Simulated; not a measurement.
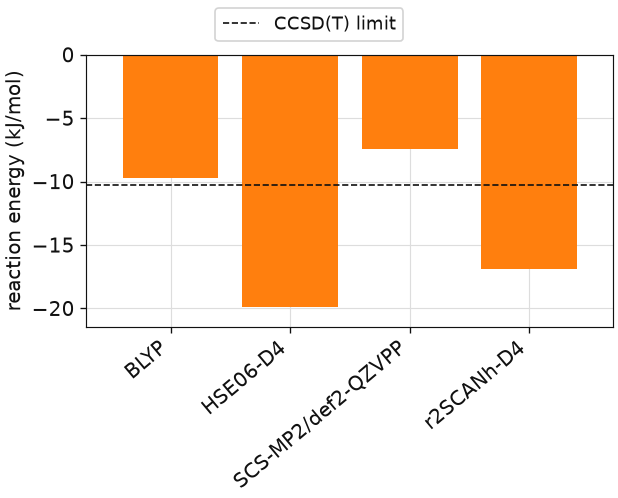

Electronic reaction energy of BSiNH₅F (BN[SiH2]F) + SiH₂SF₂ (F[SiH](F)S) → Si₂H₃SF₃ (F[SiH2]S[SiH](F)F) + BNH₄ (BN) (SMILES in brackets) at several levels (functionals in def2-TZVPP unless a basis is named), isolated molecules at PBE0-D4 triple-zeta geometries, minima by their frequencies, no zero-point or thermal terms. The line is frozen-core CCSD(T) at the basis limit (MP2 extrapolated from triple and quadruple zeta, plus CCSD(T) less MP2 in a smaller set). No dispersion term is added to BLYP. The distance of SCS-MP2/def2-QZVPP to the limit includes basis error.

### Which level comes closest to the line (CCSD(T) limit), and which misses most?

Closest BLYP (−9.7 kJ/mol), against −10.3 kJ/mol; farthest HSE06-D4 (−19.9 kJ/mol).

### Give the values.

```
             level  kJ/mol  less CCSD(T) limit
              BLYP    −9.7                 0.6
          HSE06-D4   −19.9                −9.6
SCS-MP2/def2-QZVPP    −7.4                 2.8
        r2SCANh-D4   −16.9                −6.6
     CCSD(T) limit   −10.3                 0.0
```

Caveats: one conformer of each flexible molecule.
